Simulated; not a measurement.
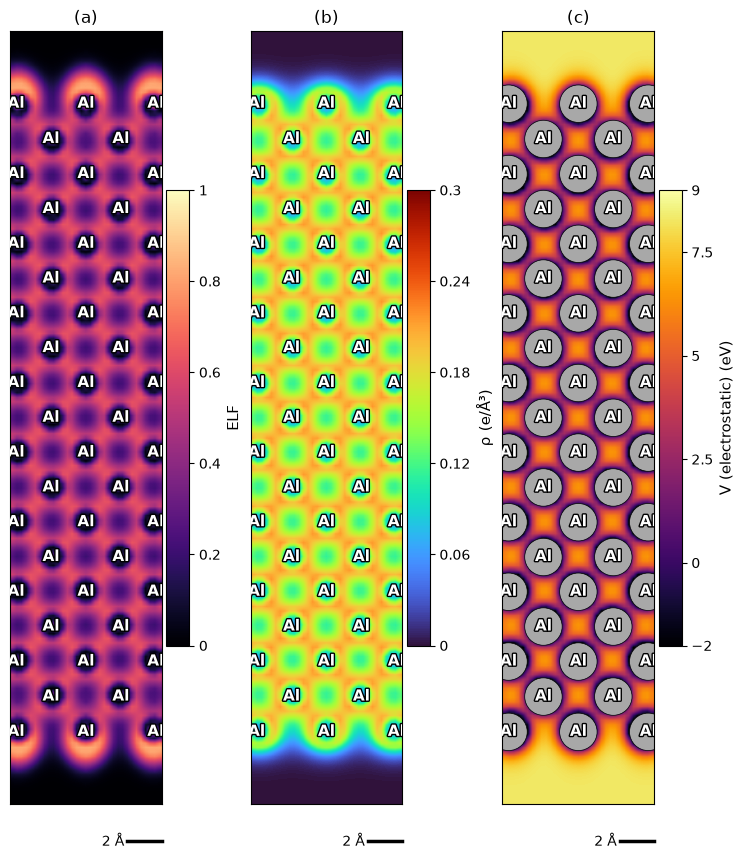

The picture shows: Al (slab). (a) ELF; (b) valence charge density (pseudo); (c) electrostatic potential (local pseudopotential plus Hartree) felt by an electron on the (110) plane of the calculation cell, a cut from vacuum to vacuum. Grey discs cover the atomic cores in the potential map.

Computed without spin polarisation.

Theory: DFT PBE, scalar-relativistic, plane waves, PAW.

**Interpret the plot.**

The plane passes through Al nuclei.
Al–Al (2.86 Å): the density is about 0.2 e/Å³ at the midpoint; the ELF peaks at about 0.65 between the atoms.
The density dies away to nearly zero in the vacuum.
Outside the cores the potential energy rises away from the atoms and is highest in the vacuum; its zero is arbitrary.

**Does the calculation give a band gap?**

It is metallic or semimetallic at this level of theory: no gap opens.

The PBE relaxation behind this (19 atoms in its input) took 2.1 min of wall time on 4 threads of Intel Xeon Platinum 8259CL (Skylake/Cascade Lake), with a peak memory of 1.8 GiB. The host was shared, so the time is rough. The program was a development build.
